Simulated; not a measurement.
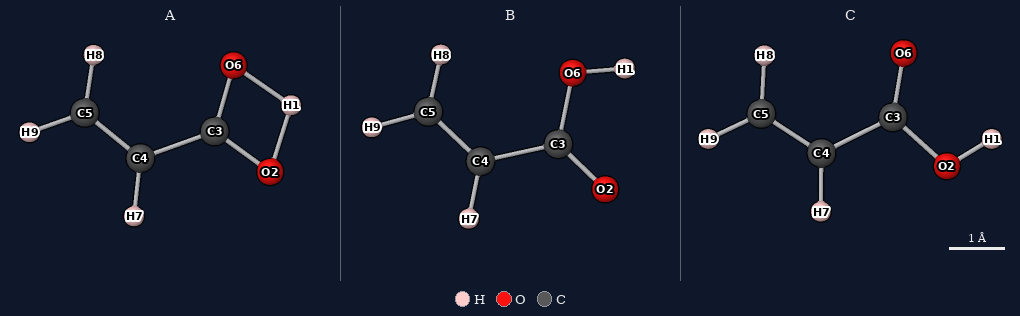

Three geometries of C3H4O2: a saddle point and the two minima that it joins, in shuffled order. A ball-and-stick model, seen face on. Sticks join atoms that are closer than about 1.2 times the sum of their covalent radii (a little more with hydrogen).

Stationary points at PBE0-D4/def2-TZVP, single-point energies with CCSD(T)/CBS, B2PLYP, wB97M-V, wB97X-V, CAM-B3LYP-D4, CCSD(T) (def2-TZVPP where no basis is named). The energies are electronic, without zero-point or thermal terms, and both ends are the minima reached downhill from the saddle, with any fragments still in contact. CCSD(T)/CBS stands for a frozen-core estimate: MP2 correlation extrapolated from def2-TZVPP and def2-QZVPP, CCSD(T) minus MP2 from the smaller set.

### Which frame is the transition state, what reaction does it lead through, and what barrier is to be expected?

Frame A is the saddle point. From C over the saddle to B, a bond forms: H1–O6 (2.27 → 1.29 → 0.97 Å). A bond breaks: H1–O2 (0.97 → 1.29 → 2.26 Å). The saddle has one imaginary mode, 1899i cm⁻¹. With CCSD(T)/CBS the barrier is 34.9 kcal/mol from C and 34.7 kcal/mol from B, and B lies 0.2 kcal/mol above C.

| level | barrier from C (kcal/mol) | barrier from B (kcal/mol) | B less C (kcal/mol) |
| --- | --- | --- | --- |
| CCSD(T)/CBS | 34.9 | 34.7 | 0.2 |
| B2PLYP | 34.3 | 34.0 | 0.4 |
| wB97M-V | 34.6 | 34.2 | 0.5 |
| wB97X-V | 35.0 | 34.6 | 0.5 |
| CAM-B3LYP-D4 | 35.2 | 34.8 | 0.4 |
| CCSD(T) | 34.9 | 34.6 | 0.3 |

Against CCSD(T)/CBS, CCSD(T) comes closest on the barrier from C (+0.0 kcal/mol) and B2PLYP misses most (−0.6 kcal/mol). At 2 of the 3 structures the mean-field solution behind CCSD(T) isn't stable (a lower one of broken symmetry exists), so those energies are less reliable.

Time and hardware: 18 of the runs behind this (inputs of 9 atoms) took 1.4 to 64 s of wall time each (median 3.9 s), on 4 threads of Arm Neoverse V2. For example: CAM-B3LYP-D4/def2-TZVPP (3 runs), 1.4 to 1.5 s each; wB97X-V/def2-TZVPP (3 runs), 3.6 to 3.8 s each; wB97M-V/def2-TZVPP (3 runs), 4 to 4.3 s each; CCSD(T)/def2-TZVPP (3 runs), 56 to 61 s each; PBE0-D4/def2-TZVP vibrational analysis (3 runs), 59 to 64 s each. Each time covers all that its run computed. The hosts were shared with other jobs. The program was a development build.
